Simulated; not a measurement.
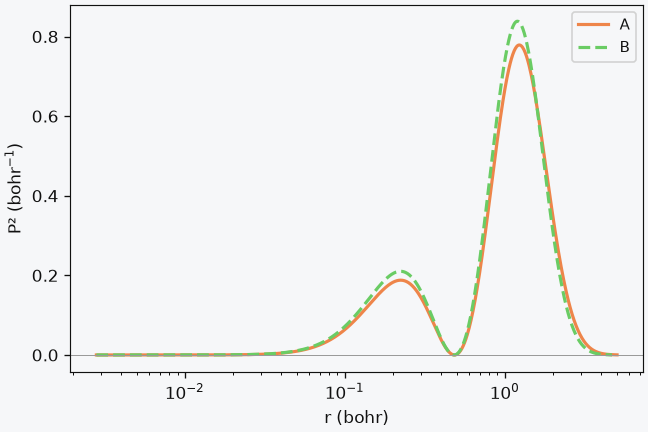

Two charge states of argon were computed: Ar²⁺ in [Ne] 3s2 3p4 (high spin); Ar³⁺ in [Ne] 3s2 3p3 (3p: 2 up, 1 down). Theory: non-relativistic Kohn-Sham, PBE, spin-polarised, spherical densities, point nucleus (computed with the in-house radial solver).

The plot shows P² of the 3p down orbital in both runs.

Question: Assign A and B.

Answer: A is Ar²⁺ in [Ne] 3s2 3p4 (high spin) (⟨r⟩ = 1.48 bohr, eigenvalue −34.0 eV); B is Ar³⁺ in [Ne] 3s2 3p3 (3p: 2 up, 1 down) (⟨r⟩ = 1.40 bohr, eigenvalue −49.1 eV). Fewer electrons screen less, so the orbital shrinks.

Time and hardware: of two timed runs behind this, the shorter took 0.13 s of wall time and the longer 0.14 s, on one thread (processor not recorded).
